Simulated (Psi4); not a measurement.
## Single-point calculation of GeSiNH5O

The run: single-point calculation of GeSiNH5O. Method and program: CCSD(T)/def2-TZVPP, RHF (Psi4 1.11).

The geometry was optimised with PBE0/def2-TZVP.

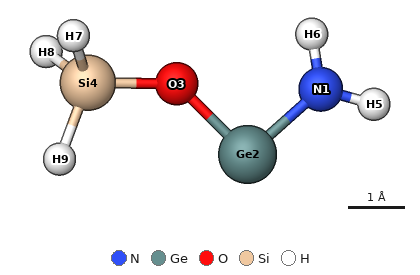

**Figure 1.** The structure as given in the input (ball-and-stick view, seen at a tilt; atoms are numbered from 1 in the order of the input). Sticks mark near contacts. Bond lengths as drawn: Ge–N 1.81 Å, Ge–O 1.80 Å, H–N 1.01 Å, H–Si 1.49 Å and O–Si 1.63 Å.

Results in brief

```tsv
quantity	value
outcome	converged
total energy	−2497.551731 hartree
SCF energy	−2496.683514 hartree
MP2 energy	−2497.493073 hartree
CCSD energy	−2497.519450 hartree
correlation energy	−0.868216 hartree
(T) correction	−0.032281 hartree
basis functions	222
T1 diagnostic	0.014
HOMO of the SCF reference	−9.85 eV
LUMO of the SCF reference	1.70 eV
hardware	2 threads of Intel Xeon (Granite Rapids), 64 GiB of memory available, shared host
wall time	6.7 min (CPU time 21 min)
peak memory	0.81 GiB
```

The input (run.py)
```python
import psi4

psi4.set_memory('4400 MB')
psi4.set_num_threads(2)
psi4.set_output_file('psi4.out', False)

geom = psi4.geometry("""
0 1
N      0.523627     1.053583    -2.097810
Ge     1.258403     0.980742    -0.444124
O      0.223215    -0.394623     0.095518
Si     0.069219    -1.264835     1.469565
H      0.803166     1.713540    -2.805047
H     -0.210505     0.428570    -2.395964
H     -1.313997    -1.134104     1.999709
H      0.340953    -2.700427     1.192754
H      1.023382    -0.794987     2.515179
units angstrom
symmetry c1
""")

psi4.set_options(dict(reference='rhf', scf_type='df', num_frozen_docc=16, cc_type='df'))

energy_value, wavefunction = psi4.energy('ccsd(t)/def2-TZVPP', return_wfn=True)
print(f'ccsd(t)/def2-TZVPP energy: {energy_value:.10f} Eh')
for k, v in sorted(psi4.core.scalar_variables().items()):
    print(f'{k:45s} {v:18.10f}')
```

Command:
```bash
python run.py
```

Output
```
Psi4 1.11 release

    For method 'CCSD(T)', SCF Algorithm Type (re)set to DISK_DF.

   => Loading Basis Set <=

    Name: DEF2-TZVPP
    Role: ORBITAL
    Keyword: BASIS

         ---------------------------------------------------------
                                   SCF
                              RHF Reference
                        2 Threads,   4196 MiB Core
         ---------------------------------------------------------

  ==> Geometry <==

    Molecular point group: c1
    Full point group: C1

    Geometry (in Angstrom), charge = 0, multiplicity = 1:

       Center              X                  Y                   Z               Mass
    ------------   -----------------  -----------------  -----------------  -----------------
         N           -0.254185247390     0.739230155431    -1.958666480935    14.003074004430
         GE           0.480590752610     0.666389155431    -0.304980480935    73.921177761000
         O           -0.554597247390    -0.708975844569     0.234661519065    15.994914619570
         SI          -0.708593247390    -1.579187844569     1.608708519065    27.976926534650
         H            0.025353752610     1.399187155431    -2.665903480935     1.007825032230
         H           -0.988317247390     0.114217155431    -2.256820480935     1.007825032230
         H           -2.091809247390    -1.448456844569     2.138852519065     1.007825032230
         H           -0.436859247390    -3.014779844569     1.331897519065     1.007825032230
         H            0.245569752610    -1.109339844569     2.654322519065     1.007825032230

  Running in c1 symmetry.

  Rotational constants: A =      0.38235  B =      0.05736  C =      0.05076 [cm^-1]
  Rotational constants: A =  11462.61236  B =   1719.48854  C =   1521.70977 [MHz]
  Nuclear repulsion =  338.198182536614468

  Charge       = 0
  Multiplicity = 1
  Electrons    = 66
  Nalpha       = 33
  Nbeta        = 33

  ==> Algorithm <==

  SCF Algorithm Type is DISK_DF.
  DIIS enabled.
  MOM disabled.
  Fractional occupation disabled.
  Guess Type is SAD.
  Energy threshold   = 1.00e-08
  Density threshold  = 1.00e-08
  Integral threshold = 1.00e-12

  ==> Primary Basis <==

  Basis Set: DEF2-TZVPP
    Blend: DEF2-TZVPP
    Number of shells: 82
    Number of basis functions: 222
    Number of Cartesian functions: 250
    Spherical Harmonics?: true
    Max angular momentum: 3

   => Loading Basis Set <=

    Name: (DEF2-TZVPP AUX)
    Role: JKFIT
    Keyword: DF_BASIS_SCF

  ==> Integral Setup <==

  ==> DiskDFJK: Density-Fitted J/K Matrices <==

    J tasked:                  Yes
    K tasked:                  Yes
    wK tasked:                  No
    Integrals threads:           2
    Memory [MiB]:             3147
    Algorithm:                Core
    Integral Cache:           SAVE
    Schwarz Cutoff:          1E-12
    Fitting Condition:       1E-10

   => Auxiliary Basis Set <=

  Basis Set: (DEF2-TZVPP AUX)
    Blend: DEF2-UNIVERSAL-JKFIT
    Number of shells: 178
    Number of basis functions: 638
    Number of Cartesian functions: 812
    Spherical Harmonics?: true
    Max angular momentum: 5

  Minimum eigenvalue in the overlap matrix is 1.0442303253E-03.
  Reciprocal condition number of the overlap matrix is 1.6517993773E-04.
    Using symmetric orthogonalization.

  ==> Pre-Iterations <==

  SCF Guess: Superposition of Atomic Densities via on-the-fly atomic UHF (no occupation information).

   -------------------------
    Irrep   Nso     Nmo
   -------------------------
     A        222     222
   -------------------------
    Total     222     222
   -------------------------

  ==> Iterations <==

                           Total Energy        Delta E     RMS |[F,P]|

   @DF-RHF iter SAD: -2491.69584622584898   -2.49170e+03   0.00000e+00
   @DF-RHF iter   1: -2495.52816268929791   -3.83232e+00   1.19813e-02 DIIS/ADIIS
   @DF-RHF iter   2: -2496.06013284749906   -5.31970e-01   1.01590e-02 DIIS/ADIIS
   @DF-RHF iter   3: -2496.67949239940481   -6.19360e-01   4.35515e-04 DIIS/ADIIS
   @DF-RHF iter   4: -2496.68317739544045   -3.68500e-03   1.06029e-04 DIIS/ADIIS
   @DF-RHF iter   5: -2496.68346227839538   -2.84883e-04   3.98859e-05 DIIS
   @DF-RHF iter   6: -2496.68350825805419   -4.59797e-05   1.10131e-05 DIIS
   @DF-RHF iter   7: -2496.68351339446963   -5.13642e-06   3.53981e-06 DIIS
   @DF-RHF iter   8: -2496.68351427196330   -8.77494e-07   1.44786e-06 DIIS
   @DF-RHF iter   9: -2496.68351439343041   -1.21467e-07   6.20781e-07 DIIS
   @DF-RHF iter  10: -2496.68351442006679   -2.66364e-08   1.27429e-07 DIIS
   @DF-RHF iter  11: -2496.68351442151970   -1.45292e-09   3.00443e-08 DIIS
   @DF-RHF iter  12: -2496.68351442158610   -6.63931e-11   8.72297e-09 DIIS
  Energy and wave function converged.

  ==> Post-Iterations <==

    Orbital Energies [Eh]
    ---------------------

    Doubly Occupied:

       1A   -405.241706     2A    -68.779844     3A    -52.146611
       4A    -46.234584     5A    -46.233191     6A    -46.232357
       7A    -20.538155     8A    -15.546350     9A     -7.191488
      10A     -6.125571    11A     -5.167848    12A     -5.164116
      13A     -5.160808    14A     -4.232659    15A     -4.232351
      16A     -4.232258    17A     -1.645399    18A     -1.641964
      19A     -1.640618    20A     -1.637153    21A     -1.632023
      22A     -1.298019    23A     -1.126610    24A     -0.747263
      25A     -0.662795    26A     -0.655633    27A     -0.571472
      28A     -0.545024    29A     -0.543506    30A     -0.456350
      31A     -0.449934    32A     -0.411114    33A     -0.361830

    Virtual:

      34A      0.062647    35A      0.114376    36A      0.129540
      37A      0.169501    38A      0.180922    39A      0.188031
      40A      0.189702    41A      0.199044    42A      0.225166
      43A      0.284506    44A      0.290424    45A      0.323852
      46A      0.368590    47A      0.375547    48A      0.377212
      49A      0.388115    50A      0.391434    51A      0.398401
      52A      0.431718    53A      0.457721    54A      0.463743
      55A      0.471000    56A      0.489882    57A      0.498376
      58A      0.519632    59A      0.561905    60A      0.563265
      61A      0.594711    62A      0.640999    63A      0.660605
      64A      0.677588    65A      0.708305    66A      0.709395
      67A      0.748145    68A      0.790635    69A      0.819988
      70A      0.831267    71A      0.852663    72A      0.861436
      73A      0.865065    74A      0.934042    75A      0.942971
      76A      0.955370    77A      1.013707    78A      1.028054
      79A      1.043662    80A      1.093106    81A      1.103862
      82A      1.123203    83A      1.133048    84A      1.155235
      85A      1.174549    86A      1.198214    87A      1.204842
      88A      1.217076    89A      1.238224    90A      1.259321
      91A      1.262606    92A      1.271965    93A      1.292412
      94A      1.357682    95A      1.380267    96A      1.404058
      97A      1.419416    98A      1.423333    99A      1.476335
     100A      1.492077   101A      1.500422   102A      1.522991
     103A      1.537205   104A      1.547712   105A      1.586249
     106A      1.601873   107A      1.625028   108A      1.641965
     109A      1.657987   110A      1.709633   111A      1.732829
     112A      1.748150   113A      1.778274   114A      1.834286
     115A      1.843548   116A      1.874589   117A      1.877335
     118A      1.948427   119A      1.949997   120A      1.986265
     121A      2.162692   122A      2.209624   123A      2.415078
     124A      2.419191   125A      2.521729   126A      2.526163
     127A      2.653263   128A      2.809142   129A      2.877509
     130A      2.949476   131A      2.990569   132A      3.001670
     133A      3.031569   134A      3.050071   135A      3.083389
     136A      3.084639   137A      3.194499   138A      3.216561
     139A      3.314379   140A      3.326074   141A      3.360997
     142A      3.449891   143A      3.459332   144A      3.468584
     145A      3.533768   146A      3.535355   147A      3.621099
     148A      3.656161   149A      3.659289   150A      3.667654
     151A      3.674553   152A      3.771473   153A      3.814909
     154A      3.817980   155A      3.829965   156A      3.835115
     157A      3.877932   158A      3.918031   159A      3.956883
     160A      3.975585   161A      3.984466   162A      4.002990
     163A      4.090795   164A      4.134285   165A      4.146765
     166A      4.150791   167A      4.208244   168A      4.209191
     169A      4.223428   170A      4.235593   171A      4.265792
     172A      4.270868   173A      4.340108   174A      4.343539
     175A      4.386186   176A      4.443758   177A      4.465519
     178A      4.510532   179A      4.649941   180A      4.764184
     181A      4.801593   182A      4.808684   183A      4.831351
     184A      4.871045   185A      4.876433   186A      4.896193
     187A      5.034950   188A      5.060994   189A      5.099722
     190A      5.197058   191A      5.295279   192A      5.353169
     193A      5.537652   194A      5.551032   195A      5.593389
     196A      5.621363   197A      5.665402   198A      5.684991
     199A      5.770646   200A      5.863206   201A      5.898643
     202A      6.005079   203A      6.052429   204A      6.052660
     205A      6.099269   206A      6.123086   207A      6.177225
     208A      6.485214   209A      6.535442   210A      6.873212
     211A      6.928529   212A      6.965694   213A      7.057998
     214A      7.241767   215A      7.300618   216A      7.310759
     217A      7.332498   218A      7.584142   219A      7.861665
     220A     12.819838   221A     33.825637   222A     45.354185

    Final Occupation by Irrep:
              A
    DOCC [    33 ]
    NA   [    33 ]
    NB   [    33 ]

  @DF-RHF Final Energy: -2496.68351442158610

   => Energetics <=

    Nuclear Repulsion Energy =            338.1981825366144676
    One-Electron Energy =               -4152.7901841769162274
    Two-Electron Energy =                1317.9084872187152087
    Total Energy =                      -2496.6835144215865512

Computation Completed

Properties will be evaluated at   0.000000,   0.000000,   0.000000 [a0]

Properties computed using the SCF density matrix

 Multipole Moments:

 ------------------------------------------------------------------------------------
     Multipole            Electronic (a.u.)      Nuclear  (a.u.)        Total (a.u.)
 ------------------------------------------------------------------------------------

 L = 1.  Multiply by 2.5417464519 to convert [e a0] to [Debye]
 Dipole X            :          7.6772980           -7.5655910            0.1117070
 Dipole Y            :         10.4838284          -10.0921669            0.3916615
 Dipole Z            :         -4.5596418            4.0279876           -0.5316542
 Magnitude           :                                                    0.6697263

 ------------------------------------------------------------------------------------

	total time  =          4 seconds =       0.07 minutes
  Constructing Basis Sets for FNOCC...

   => Loading Basis Set <=

    Name: (DEF2-TZVPP AUX)
    Role: JKFIT
    Keyword: DF_BASIS_SCF

   => Loading Basis Set <=

    Name: (DEF2-TZVPP AUX)
    Role: RIFIT
    Keyword: DF_BASIS_CC

        *******************************************************
        *                                                     *
        *                       DF-CCSD                       *
        *                 Density-fitted CCSD                 *
        *                                                     *
        *                                                     *
        *******************************************************

  ==> 3-index integrals <==

 => Primary Basis Set <=

  Basis Set: DEF2-TZVPP
    Blend: DEF2-TZVPP
    Number of shells: 82
    Number of basis functions: 222
    Number of Cartesian functions: 250
    Spherical Harmonics?: true
    Max angular momentum: 3

 => Auxiliary Basis Set <=

  Basis Set: (DEF2-TZVPP AUX)
    Blend: DEF2-TZVPP-RI
    Number of shells: 164
    Number of basis functions: 584
    Number of Cartesian functions: 738
    Spherical Harmonics?: true
    Max angular momentum: 5

  DFTensor Memory: Qso construction needs 0.431 GiB; user supplied 3.893 GiB.
    Number of auxiliary functions:         584

  ==> Memory <==

        Total memory available:              4.098 [GiB]
        CCSD memory requirements:            0.656 [GiB]
            3-index integrals:               0.185 [GiB]
            CCSD intermediates:              0.471 [GiB]
        (T) algorithm:                       0.161 [GiB] (low-memory)

  ==> Input parameters <==

        Freeze core orbitals?                 yes
        Use frozen natural orbitals?           no
        r_convergence:                  1.000e-07
        e_convergence:                  1.000e-06
        Number of DIIS vectors:                 8
        Number of frozen core orbitals:        16
        Number of active occupied orbitals:    17
        Number of active virtual orbitals:    189
        Number of frozen virtual orbitals:      0

  Begin singles and doubles coupled cluster iterations

   Iter  DIIS          Energy       d(Energy)          |d(T)|     time
      0   0 1   -0.8095583964   -0.8095583964    0.4231378590        1
      1   1 1   -0.8072457151    0.0023126812    0.0938479132       14
      2   2 1   -0.8329690141   -0.0257232990    0.0339372660       15
      3   3 1   -0.8364913884   -0.0035223743    0.0166971812       13
      4   4 1   -0.8358401156    0.0006512727    0.0043219544       14
      5   5 1   -0.8359097239   -0.0000696083    0.0021850768       15
      6   6 1   -0.8359627140   -0.0000529901    0.0008102187       14
      7   7 1   -0.8359345714    0.0000281426    0.0003200084       15
      8   8 1   -0.8359337464    0.0000008250    0.0001204730       15
      9   8 2   -0.8359381059   -0.0000043596    0.0000402458       12
     10   8 3   -0.8359353568    0.0000027491    0.0000197338       13
     11   8 4   -0.8359360759   -0.0000007191    0.0000081864       13
     12   8 5   -0.8359357124    0.0000003635    0.0000030992       12
     13   8 6   -0.8359356776    0.0000000349    0.0000013251       12
     14   8 7   -0.8359357360   -0.0000000584    0.0000004299       12
     15   8 8   -0.8359357395   -0.0000000035    0.0000002052       12
     16   8 1   -0.8359357394    0.0000000002    0.0000000654       12

  CCSD iterations converged!

        T1 diagnostic:                        0.014064591839
        D1 diagnostic:                        0.051572688724

        OS MP2 correlation energy:           -0.606578742877
        SS MP2 correlation energy:           -0.202979653480
        MP2 correlation energy:              -0.809558396357
      * MP2 total energy:                 -2497.493072817943

        OS CCSD correlation energy:          -0.652829955250
        SS CCSD correlation energy:          -0.183105784103
        CCSD correlation energy:             -0.835935739353
      * CCSD total energy:                -2497.519450160939

  Total time for CCSD iterations:     533.70 s (user)
                                       17.70 s (system)
                                         216 s (total)

  Time per iteration:                  33.36 s (user)
                                        1.11 s (system)
                                       13.50 s (total)

	total time  =        219 seconds =       3.65 minutes

        *******************************************************
        *                                                     *
        *                      CCSD(T)                        *
        *                                                     *
        *******************************************************

        Using low-memory algorithm.

        num_threads:                      2
        available memory:        4196.17 mb
        memory requirements:      165.01 mb

        Number of abc combinations: 1143135

        Computing (T) correction...

        % complete  total time
              10.0        19 s
              20.0        37 s
              30.0        55 s
              40.0        73 s
              50.0        91 s
              60.0       108 s
              70.0       125 s
              80.0       142 s
              90.0       159 s

        (T) energy                            -0.032280510827

        CCSD(T) correlation energy            -0.868216250180
      * CCSD(T) total energy               -2497.551730671767

	total time  =        177 seconds =       2.95 minutes

	total time  =        177 seconds =       2.95 minutes
```

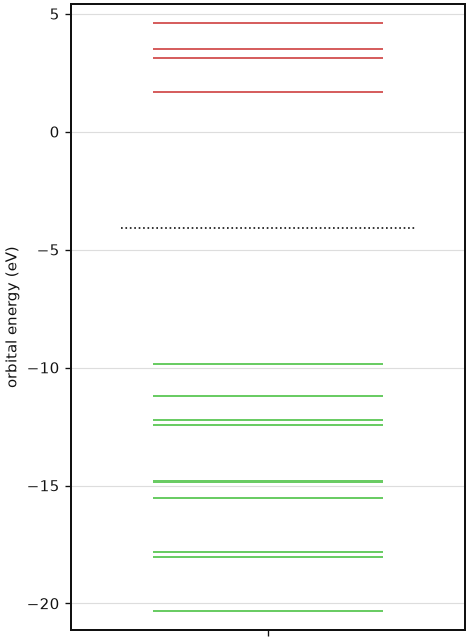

**Figure 2.** Orbital energies near the frontier (SCF reference); the dotted line parts filled from empty levels, and levels within 0.02 eV of each other stand side by side. Highest filled −9.85 eV, lowest empty 1.70 eV, 11.55 eV apart.
